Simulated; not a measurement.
**BH₅SN₂: two torsions**

A grid of calculations on BH₅N₂S, SMILES NB(N)S, to see where the energy is lowest and how it rises around there.

The runs use an electronic-structure code; RKS r2SCAN-D4/def2-TZVP.

### Step 1. The starting structure

SMILES `NB(N)S`, 9 atoms, charge 0, spin multiplicity 1.

Atoms are counted from 1 here; the program's logs count them from 0.

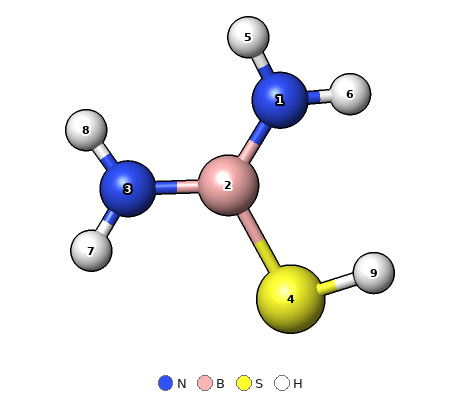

The starting geometry (nitrogen blue, boron pink, sulfur yellow, hydrogen white); atoms are numbered from 1 in the order of the file.

Geometry (Å):

| atom | x (Å) | y (Å) | z (Å) |
| --- | --- | --- | --- |
| N1 | 0.02697 | 1.06649 | -0.65153 |
| B2 | -0.01588 | -0.10665 | 0.15290 |
| N3 | 0.80296 | -1.24155 | -0.09579 |
| S4 | -1.15748 | -0.21461 | 1.61874 |
| H5 | 0.61281 | 1.14564 | -1.48183 |
| H6 | -0.38406 | 1.94963 | -0.35952 |
| H7 | 0.66509 | -2.13134 | 0.37779 |
| H8 | 1.57251 | -1.24421 | -0.76302 |
| H9 | -2.03442 | 0.73019 | 1.18496 |

This geometry comes from a loose relaxation at PBE in a small basis, which is not shown.

### Step 2. The minimum at this level

input.yaml

```yaml
crystal:
  periodic: [false, false, false]
  atoms:
    - { symbol: "N", position_ang: [0.026968, 1.066492, -0.651534] }
    - { symbol: B, position_ang: [-0.015879, -0.106646, 0.152902] }
    - { symbol: "N", position_ang: [0.802961, -1.241547, -0.09579] }
    - { symbol: S, position_ang: [-1.157483, -0.214607, 1.618735] }
    - { symbol: H, position_ang: [0.612809, 1.145644, -1.481832] }
    - { symbol: H, position_ang: [-0.384059, 1.949628, -0.359517] }
    - { symbol: H, position_ang: [0.665089, -2.131341, 0.377792] }
    - { symbol: H, position_ang: [1.572512, -1.244211, -0.76302] }
    - { symbol: H, position_ang: [-2.034419, 0.730189, 1.184963] }
basis:
  gaussian: { orbitals: def2-TZVP }
hamiltonian:
  xc: r2scan
  dispersion: d4
output:
  forces: true
relax:
  f_tol: 0.003
  max_steps: 120
```

On the command line:

```bash
> dft run input.yaml --threads 1 --pin off --max-ram 2560MiB --backend cpu --events-out ev --progress --plain --runs-dir out
```

Log (excerpt; [...] marks lines left out):

```text
Warning: RAYON_NUM_THREADS=1 ignored (pool sized by the plan → 1); use --threads N
[...]
Functional definition: r2SCAN
[...]
960 factors; their error is unknown
[...]
mean field -14575.30784835 eV, -535.6326839282 hartree, gradient 2.7e-5 eV, S^2 0.000000; 0 other end points of the search recorded, 0 dependent functions left out
[...]
reference -14575.30785874 eV, -535.6326843103 hartree; 20, 20 occupied and 140, 140 virtual orbitals, 960 factors
relax step   1: F+E_penalty+E_count = -14575.34741815 eV  Δ(F+E_penalty+E_count) = +0.000e0 eV  max|allowed force component| = 5.227e-1 eV/Å  Δτ_max = 0.0000 Å  (31 SCF iters, accepted)
[...]
relax step   3: F+E_penalty+E_count = -14575.37450059 eV  Δ(F+E_penalty+E_count) = -3.390e-3 eV  max|allowed force component| = 4.361e-2 eV/Å  Δτ_max = 0.0254 Å  (32 SCF iters, accepted)
[...]
relax step   5: F+E_penalty+E_count = -14575.37494646 eV  Δ(F+E_penalty+E_count) = +1.790e-4 eV  max|allowed force component| = 7.742e-2 eV/Å  Δτ_max = 0.0315 Å  (31 SCF iters, rejected (line search))
[...]
relax step   7: F+E_penalty+E_count = -14575.37594401 eV  Δ(F+E_penalty+E_count) = -2.598e-4 eV  max|allowed force component| = 6.260e-3 eV/Å  Δτ_max = 0.0205 Å  (32 SCF iters, accepted)
[...]
relax step   8: F+E_penalty+E_count = -14575.37601250 eV  Δ(F+E_penalty+E_count) = -6.849e-5 eV  max|allowed force component| = 1.776e-3 eV/Å  Δτ_max = 0.0096 Å  (32 SCF iters, accepted)
[...]
relax step   9: F+E_penalty+E_count = -14575.37602202 eV  Δ(F+E_penalty+E_count) = -9.518e-6 eV  max|allowed force component| = 2.530e-3 eV/Å  Δτ_max = 0.0081 Å  (32 SCF iters, accepted)
960 factors; their error is unknown
[...]
mean field -14575.33637290 eV, -535.6337321862 hartree, gradient 6.6e-5 eV, S^2 0.000000; 1 other end points of the search recorded, 0 dependent functions left out
[...]
reference -14575.33638311 eV, -535.6337325614 hartree; 20, 20 occupied and 140, 140 virtual orbitals, 960 factors
Total energy: -14575.37603223 eV, -535.6351896397 hartree
Atom 0 at     0.039207     1.056183    -0.639442 Å, force    -0.001271     0.002530     0.000832 eV/Å
Atom 1 at    -0.031268    -0.119906     0.142351 Å, force     0.000679    -0.000272    -0.000751 eV/Å
Atom 2 at     0.800963    -1.236369    -0.099723 Å, force    -0.000633     0.000133     0.000538 eV/Å
Atom 3 at    -1.215834    -0.266937     1.552829 Å, force    -0.001568     0.001720    -0.000978 eV/Å
Atom 4 at     0.657870     1.150452    -1.427013 Å, force     0.000019    -0.000736    -0.000217 eV/Å
Atom 5 at    -0.455140     1.899561    -0.413889 Å, force     0.001460    -0.002103     0.000166 eV/Å
Atom 6 at     0.702500    -2.106935     0.390587 Å, force     0.000296     0.000409     0.000828 eV/Å
Atom 7 at     1.545618    -1.233608    -0.774936 Å, force    -0.000051     0.000202    -0.000988 eV/Å
Atom 8 at    -1.955417     0.811159     1.251934 Å, force     0.001069    -0.001883     0.000570 eV/Å
Dipole moment:     0.268237     0.167928    -0.412489 e Å
```

Wall time 81 s (1 thread of Arm Neoverse V1, shared host); peak memory 0.19 GiB.

The steps of the relaxation:

| step | energy from step 1 (eV) | largest force component (eV/Å) |
| --- | --- | --- |
| 1 | 0.0000 | 0.5227 |
| 2 | -0.0237 | 0.1591 |
| 3 | -0.0271 | 0.0436 |
| 4 | -0.0277 | 0.0452 |
| 5 | -0.0275 | 0.0774 |
| 6 | -0.0283 | 0.0215 |
| 7 | -0.0285 | 0.0063 |
| 8 | -0.0286 | 0.0018 |
| 9 | -0.0286 | 0.0025 |

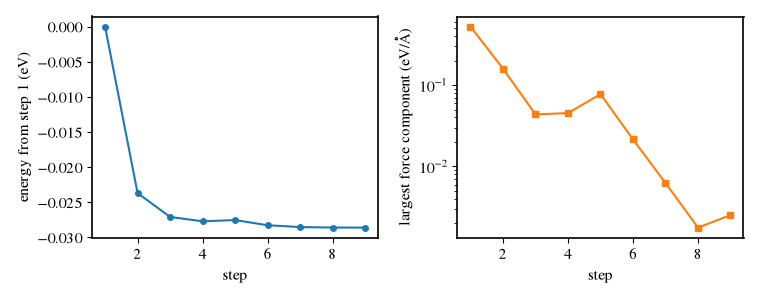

Energy and largest force along the relaxation.

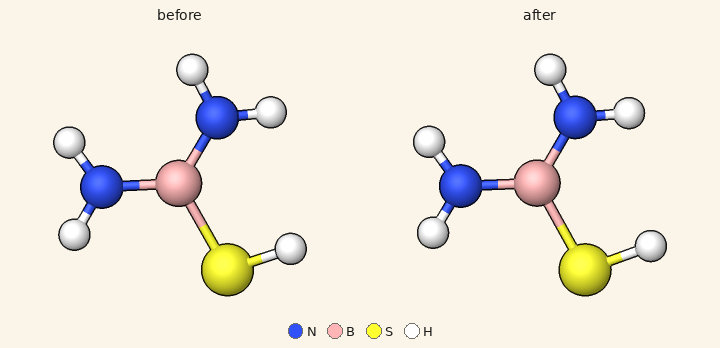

The geometry before (left) and after (right).

Bond lengths before and after, largest changes first:

| bond | before (Å) | after (Å) | change (Å) |
| --- | --- | --- | --- |
| S4–H9 | 1.360 | 1.342 | -0.019 |
| N1–H6 | 1.017 | 1.003 | -0.014 |
| N3–H7 | 1.017 | 1.004 | -0.013 |
| N3–H8 | 1.019 | 1.005 | -0.013 |
| N1–H5 | 1.019 | 1.006 | -0.013 |
| B2–S4 | 1.861 | 1.848 | -0.013 |
| N1–B2 | 1.423 | 1.414 | -0.009 |
| B2–N3 | 1.421 | 1.413 | -0.008 |

### Step 3. The grid

- dihedral H5–N1–B2–N3: 8 values from −180 to 135 °, periodic
- dihedral N1–B2–N3–H7: 8 values from −180 to 135 °, periodic

Nothing else is relaxed (all other coordinates rigid). Energies count from the relaxed molecule at the same level.

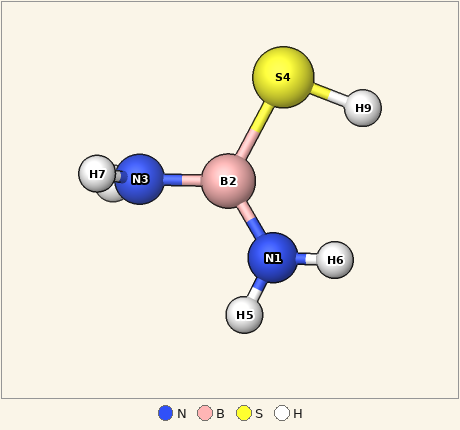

The geometry at dihedral H5–N1–B2–N3 = 0°, dihedral N1–B2–N3–H7 = 90°.

Below, 3 of the grid's runs; all are launched alike.

### Step 4. The run at dihedral H5–N1–B2–N3 = 0°, dihedral N1–B2–N3–H7 = −180°

input.yaml

```yaml
crystal:
  periodic: [false, false, false]
  atoms:
    - { symbol: "N", position_ang: [0.039207, 1.056183, -0.639442] }
    - { symbol: B, position_ang: [-0.031268, -0.119906, 0.142351] }
    - { symbol: "N", position_ang: [0.767661, -1.25383, -0.128992] }
    - { symbol: S, position_ang: [-1.171436, -0.244165, 1.591089] }
    - { symbol: H, position_ang: [0.65787, 1.150452, -1.427013] }
    - { symbol: H, position_ang: [-0.45514, 1.899561, -0.413889] }
    - { symbol: H, position_ang: [0.726443, -2.094181, 0.418817] }
    - { symbol: H, position_ang: [1.429568, -1.294664, -0.884402] }
    - { symbol: H, position_ang: [-1.896616, 0.85064, 1.316628] }
basis:
  gaussian: { orbitals: def2-TZVP }
hamiltonian:
  xc: r2scan
  dispersion: d4
output:
  forces: true
```

On the command line:

```bash
> dft run input.yaml --threads 1 --pin off --max-ram 2560MiB --backend cpu --events-out ev --progress --plain --runs-dir out
```

Log (excerpt; [...] marks lines left out):

```text
Warning: RAYON_NUM_THREADS=1 ignored (pool sized by the plan → 1); use --threads N
[...]
[... 1 set-up line as earlier in the session ...]
[...]
960 factors; their error is unknown
[...]
mean field -14575.33165721 eV, -535.6335588878 hartree, gradient 1.5e-5 eV, S^2 0.000000; 0 other end points of the search recorded, 0 dependent functions left out
[...]
reference -14575.33166738 eV, -535.6335592615 hartree; 20, 20 occupied and 140, 140 virtual orbitals, 960 factors
Total energy: -14575.37131590 eV, -535.6350163179 hartree
Atom 0 at     0.039207     1.056183    -0.639442 Å, force    -0.030410    -0.012492    -0.023049 eV/Å
Atom 1 at    -0.031268    -0.119906     0.142351 Å, force     0.019520     0.003534     0.003157 eV/Å
Atom 2 at     0.767661    -1.253830    -0.128992 Å, force     0.006934     0.010880     0.006653 eV/Å
Atom 3 at    -1.171436    -0.244165     1.591089 Å, force    -0.014429    -0.002257     0.010928 eV/Å
Atom 4 at     0.657870     1.150452    -1.427013 Å, force    -0.005710     0.000841    -0.002475 eV/Å
Atom 5 at    -0.455140     1.899561    -0.413889 Å, force     0.000841    -0.007258    -0.005465 eV/Å
Atom 6 at     0.726443    -2.094181     0.418817 Å, force    -0.036969    -0.019502    -0.036841 eV/Å
Atom 7 at     1.429568    -1.294664    -0.884402 Å, force     0.037420     0.016077     0.033531 eV/Å
Atom 8 at    -1.896616     0.850640     1.316628 Å, force     0.022802     0.010177     0.013560 eV/Å
Dipole moment:     0.257081     0.163252    -0.420920 e Å
```

Wall time 8.6 s (1 thread of Arm Neoverse V1, shared host); peak memory 0.18 GiB.

That is 0.11 kcal/mol from the zero.

### Step 5. The run at dihedral H5–N1–B2–N3 = 0°, dihedral N1–B2–N3–H7 = 90°

Changes to input.yaml since step 4:

```diff
@@ -9,4 +9,4 @@
     - { symbol: H, position_ang: [-0.45514, 1.899561, -0.413889] }
-    - { symbol: H, position_ang: [0.726443, -2.094181, 0.418817] }
-    - { symbol: H, position_ang: [1.429568, -1.294664, -0.884402] }
+    - { symbol: H, position_ang: [1.67695, -1.389905, 0.274321] }
+    - { symbol: H, position_ang: [0.481439, -1.996549, -0.742894] }
     - { symbol: H, position_ang: [-1.896616, 0.85064, 1.316628] }
```

On the command line:

```bash
> dft run input.yaml --threads 1 --pin off --max-ram 2560MiB --backend cpu --events-out ev --progress --plain --runs-dir out
```

Log (excerpt; [...] marks lines left out):

```text
Warning: RAYON_NUM_THREADS=1 ignored (pool sized by the plan → 1); use --threads N
[...]
[... 1 set-up line as earlier in the session ...]
[...]
960 factors; their error is unknown
[...]
mean field -14574.72697438 eV, -535.6113372036 hartree, gradient 2.5e-5 eV, S^2 0.000000; 0 other end points of the search recorded, 0 dependent functions left out
[...]
reference -14574.72698511 eV, -535.6113375979 hartree; 20, 20 occupied and 140, 140 virtual orbitals, 960 factors
Total energy: -14574.76669933 eV, -535.6127970687 hartree
Atom 0 at     0.039207     1.056183    -0.639442 Å, force    -0.166123    -0.168085     0.366688 eV/Å
Atom 1 at    -0.031268    -0.119906     0.142351 Å, force    -0.528398     0.957998     0.044502 eV/Å
Atom 2 at     0.767661    -1.253830    -0.128992 Å, force     0.894435    -0.956802    -0.434481 eV/Å
Atom 3 at    -1.171436    -0.244165     1.591089 Å, force    -0.086393     0.098649    -0.257041 eV/Å
Atom 4 at     0.657870     1.150452    -1.427013 Å, force     0.069343    -0.161542    -0.003507 eV/Å
Atom 5 at    -0.455140     1.899561    -0.413889 Å, force    -0.111123     0.139348    -0.013458 eV/Å
Atom 6 at     1.676950    -1.389905     0.274321 Å, force     0.013130    -0.038930    -0.030640 eV/Å
Atom 7 at     0.481439    -1.996549    -0.742894 Å, force    -0.009835    -0.016522     0.137213 eV/Å
Atom 8 at    -1.896616     0.850640     1.316628 Å, force    -0.075036     0.145885     0.190723 eV/Å
Dipole moment:     0.218956     0.237468    -0.414661 e Å
```

Run time: 8.8 s. Hardware: 1 thread of Arm Neoverse V1, shared host; peak memory 0.18 GiB.

Energy on the map's scale: 14.1 kcal/mol.

### Step 6. Point dihedral H5–N1–B2–N3 = −90°, dihedral N1–B2–N3–H7 = 90°

input.yaml

```yaml
crystal:
  periodic: [false, false, false]
  atoms:
    - { symbol: "N", position_ang: [0.039207, 1.056183, -0.639442] }
    - { symbol: B, position_ang: [-0.031268, -0.119906, 0.142351] }
    - { symbol: "N", position_ang: [-0.921451, -1.174673, -0.162177] }
    - { symbol: S, position_ang: [1.057119, -0.361186, 1.61594] }
    - { symbol: H, position_ang: [0.65787, 1.150452, -1.427013] }
    - { symbol: H, position_ang: [-0.45514, 1.899561, -0.413889] }
    - { symbol: H, position_ang: [-0.675725, -1.939439, -0.764452] }
    - { symbol: H, position_ang: [-1.857301, -1.229194, 0.20065] }
    - { symbol: H, position_ang: [1.4853, 0.907006, 1.706284] }
basis:
  gaussian: { orbitals: def2-TZVP }
hamiltonian:
  xc: r2scan
  dispersion: d4
output:
  forces: true
```

On the command line:

```bash
> dft run input.yaml --threads 1 --pin off --max-ram 2560MiB --backend cpu --events-out ev --progress --plain --runs-dir out
```

Log (excerpt; [...] marks lines left out):

```text
Warning: RAYON_NUM_THREADS=1 ignored (pool sized by the plan → 1); use --threads N
[...]
[... 1 set-up line as earlier in the session ...]
[...]
960 factors; their error is unknown
[...]
mean field -14573.57776727 eV, -535.5691046214 hartree, gradient 1.9e-5 eV, S^2 0.000000; 0 other end points of the search recorded, 0 dependent functions left out
[...]
reference -14573.57777847 eV, -535.5691050329 hartree; 20, 20 occupied and 140, 140 virtual orbitals, 960 factors
Total energy: -14573.61751874 eV, -535.5705654610 hartree
Atom 0 at     0.039207     1.056183    -0.639442 Å, force     0.311573     1.379063    -0.609597 eV/Å
Atom 1 at    -0.031268    -0.119906     0.142351 Å, force     0.528767    -0.056644     0.797066 eV/Å
Atom 2 at    -0.921451    -1.174673    -0.162177 Å, force    -0.662436    -1.434651    -0.082911 eV/Å
Atom 3 at     1.057119    -0.361186     1.615940 Å, force    -0.405887     0.061889    -0.016549 eV/Å
Atom 4 at     0.657870     1.150452    -1.427013 Å, force    -0.044029     0.053115     0.027443 eV/Å
Atom 5 at    -0.455140     1.899561    -0.413889 Å, force     0.056285     0.127817    -0.000536 eV/Å
Atom 6 at    -0.675725    -1.939439    -0.764452 Å, force    -0.097898    -0.071286    -0.037113 eV/Å
Atom 7 at    -1.857301    -1.229194     0.200650 Å, force     0.052713    -0.068308     0.012019 eV/Å
Atom 8 at     1.485300     0.907006     1.706284 Å, force     0.260912     0.009005    -0.089822 eV/Å
Dipole moment:    -0.145811     0.206551    -0.280732 e Å
```

Run time: 8.7 s. Hardware: 1 thread of Arm Neoverse V1, shared host; peak memory 0.18 GiB.

Energy on the map's scale: 40.6 kcal/mol.

### Step 7. All points together

64 points were computed. Energies in kcal/mol, from the relaxed molecule at the same level:

| dihedral N1–B2–N3–H7 (°) ↓, dihedral H5–N1–B2–N3 (°) → | −180 | −135 | −90 | −45 | 0 | 45 | 90 | 135 |
| --- | --- | --- | --- | --- | --- | --- | --- | --- |
| 135 | 7.5 | 19.1 | 26.1 | 13.1 | 7.6 | 19.2 | 26.2 | 13.1 |
| 90 | 14.1 | 26.3 | 40.6 | 25.2 | 14.1 | 26.3 | 40.6 | 25.3 |
| 45 | 5.6 | 12.0 | 24.8 | 16.7 | 5.4 | 11.9 | 24.9 | 16.8 |
| 0 | 0.1 | 6.4 | 13.6 | 6.2 | 0.1 | 6.4 | 13.7 | 6.2 |
| −45 | 7.5 | 19.1 | 26.1 | 13.1 | 7.6 | 19.2 | 26.2 | 13.1 |
| −90 | 14.1 | 26.3 | 40.5 | 25.2 | 14.0 | 26.3 | 40.6 | 25.2 |
| −135 | 5.6 | 12.0 | 24.8 | 16.6 | 5.4 | 11.9 | 24.9 | 16.8 |
| −180 | 0.1 | 6.4 | 13.6 | 6.2 | 0.1 | 6.4 | 13.7 | 6.2 |

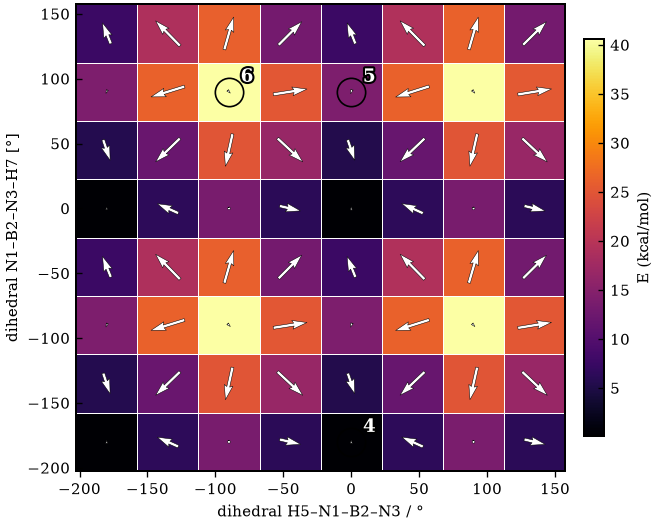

The map; numbers mark the steps of this session that print a point's run. Drawn: one coloured cell a grid point, arrows along the force (downhill), longer where it is stronger.

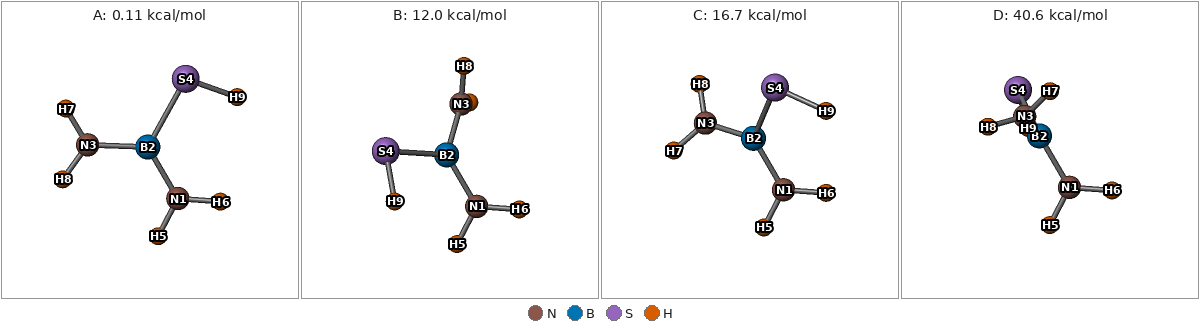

Structures on the grid, at one scale: A at dihedral H5–N1–B2–N3 = 0°, dihedral N1–B2–N3–H7 = −180°; B at dihedral H5–N1–B2–N3 = −135°, dihedral N1–B2–N3–H7 = 45°; C at dihedral H5–N1–B2–N3 = −45°, dihedral N1–B2–N3–H7 = 45°; D at dihedral H5–N1–B2–N3 = 90°, dihedral N1–B2–N3–H7 = 90°.

On the same grid, largest force on an atom (eV/Å):

| dihedral N1–B2–N3–H7 (°) ↓, dihedral H5–N1–B2–N3 (°) → | −180 | −135 | −90 | −45 | 0 | 45 | 90 | 135 |
| --- | --- | --- | --- | --- | --- | --- | --- | --- |
| 135 | 0.65 | 0.83 | 1.55 | 0.72 | 0.67 | 0.93 | 1.67 | 0.76 |
| 90 | 1.38 | 1.54 | 1.58 | 1.60 | 1.38 | 1.57 | 1.64 | 1.64 |
| 45 | 0.60 | 0.77 | 1.58 | 0.76 | 0.58 | 0.66 | 1.50 | 0.79 |
| 0 | 0.26 | 0.66 | 1.36 | 0.56 | 0.09 | 0.69 | 1.35 | 0.55 |
| −45 | 0.64 | 0.83 | 1.55 | 0.75 | 0.66 | 0.93 | 1.67 | 0.77 |
| −90 | 1.39 | 1.51 | 1.59 | 1.64 | 1.38 | 1.54 | 1.64 | 1.67 |
| −135 | 0.61 | 0.77 | 1.58 | 0.77 | 0.59 | 0.62 | 1.50 | 0.80 |
| −180 | 0.26 | 0.66 | 1.36 | 0.56 | 0.06 | 0.69 | 1.35 | 0.56 |

### Step 8. Outcome

| quantity | value |
| --- | --- |
| lowest point | dihedral H5–N1–B2–N3 = 0°, dihedral N1–B2–N3–H7 = −180°, 0.11 kcal/mol |
| highest computed point | dihedral H5–N1–B2–N3 = 90°, dihedral N1–B2–N3–H7 = 90°, 40.5 kcal/mol above the lowest |
| largest force on an atom (eV/Å) | 0.06 at dihedral H5–N1–B2–N3 = 0°, dihedral N1–B2–N3–H7 = −180° to 1.67 at dihedral H5–N1–B2–N3 = 135°, dihedral N1–B2–N3–H7 = −90°; 0.06 at the lowest point |
| time for the whole task | 11 min on 1 thread, shared host |

The lowest computed point is at dihedral H5–N1–B2–N3 = 0°, dihedral N1–B2–N3–H7 = −180°, 0.11 kcal/mol from the relaxed molecule at the same level. The highest computed point, dihedral H5–N1–B2–N3 = 90°, dihedral N1–B2–N3–H7 = 90°, lies 40.5 kcal/mol above the lowest. Between some neighbouring points the energy changes steeply; a change of electronic state there was not ruled out.
